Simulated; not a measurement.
## Electronic structure of CH6FNSi in real space

Input

```
crystal:
  periodic: [false, false, false]
  atoms:
    - {symbol: C, position_ang: [-1.478676, 1.222549, 0.518022]}
    - {symbol: F, position_ang: [1.203480, -1.202551, 0.923919]}
    - {symbol: "N", position_ang: [-0.840943, 0.253052, -0.349617]}
    - {symbol: Si, position_ang: [-0.227287, -1.264878, 0.125492]}
    - {symbol: H, position_ang: [-1.888485, 0.710402, 1.396493]}
    - {symbol: H, position_ang: [-0.787406, 1.998163, 0.878191]}
    - {symbol: H, position_ang: [-2.316902, 1.714421, 0.008117]}
    - {symbol: H, position_ang: [-0.523792, 0.635715, -1.232701]}
    - {symbol: H, position_ang: [-1.179992, -1.879347, 1.084057]}
    - {symbol: H, position_ang: [0.022203, -2.055369, -1.105319]}
basis:
  gaussian:
    orbitals: def2-TZVPD
hamiltonian:
  xc: pbe0
output:
  forces: true
  orbitals: {seedname: orbitals}
```

Command:

```sh
dft run input.yaml --threads 1 --pin off --max-ram 2610MiB --events-out events.jsonl --progress --plain --runs-dir runs
```

Geometry: PBE0-D3(BJ)/pcseg-1.

These are results of an electronic-structure code, isolated molecule in a Gaussian basis; Kohn-Sham density functional theory, functional PBE0, not measurements.

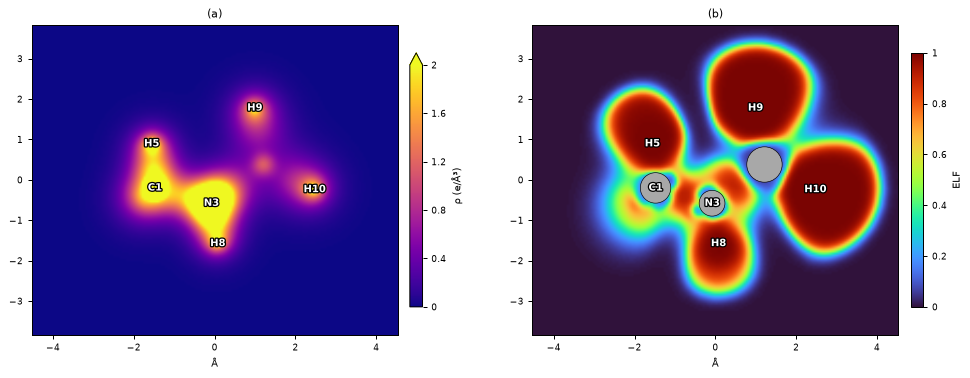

Figure 1. (a) total electron density; (b) electron localisation function on the plane of atoms N3, C1 and H5. Grey discs cover the atomic cores in the ELF map.

Question: Read the bonding off the picture.

Answer:
- Atoms in the plane: C, N and H.
- C–N (1.45 Å): ρ is about 1.9 e/Å³ halfway; the ELF peaks at about 0.90 between the atoms, as expected for a shared electron pair.
- N–H (1.01 Å): ρ is about 2.9 e/Å³ halfway; the ELF climbs to about 1 towards the hydrogen, as it does in any bond to H: an ordinary covalent bond to hydrogen.
- C–H (1.10 Å): ρ at the midpoint is about 2 e/Å³; the ELF climbs to about 1 towards the hydrogen: an ordinary covalent bond to hydrogen.

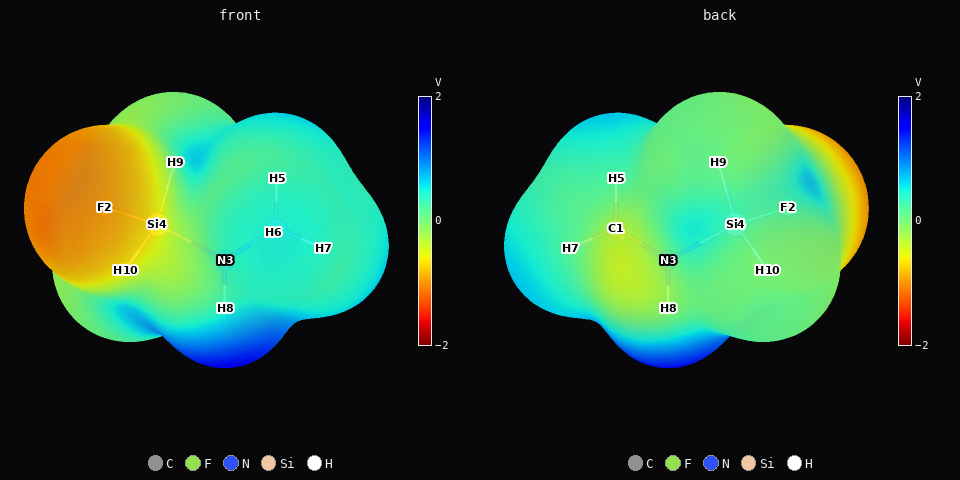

Figure 2. The electrostatic potential painted on the density surface at 0.001 e/bohr³, seen from the front and from behind; red is negative and blue positive.

Question: Describe the electrostatic potential map.

Answer: The most negative region (about −1.2 V) lies over F2, the most positive (about +1.5 V) over H8.

Question: How polar is the molecule by this calculation?

Answer: Its dipole moment is 2.20 D.

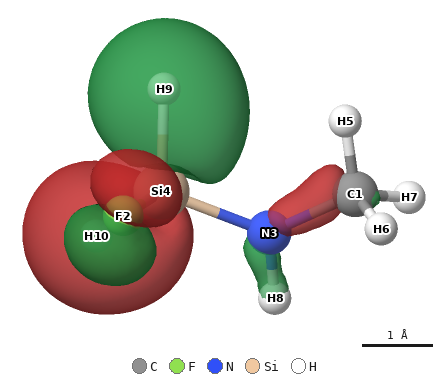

Figure 3. The HOMO−1 at ±0.1 Å⁻³ᐟ² (green and red are the two phases), seen at a tilt.

Question: Describe this orbital and give its energy.

Answer: It lies mainly on Si4 (about 30 %), H10 (about 25 %), H9 (about 25 %) and F2 (about 15 %). Its energy is −9.43 eV.

The run behind this (10 atoms in its input) needed 4.5 s of wall time on one thread of AMD EPYC 9R45 (Zen 5). The host was shared, so the time is rough. The program was a development build.
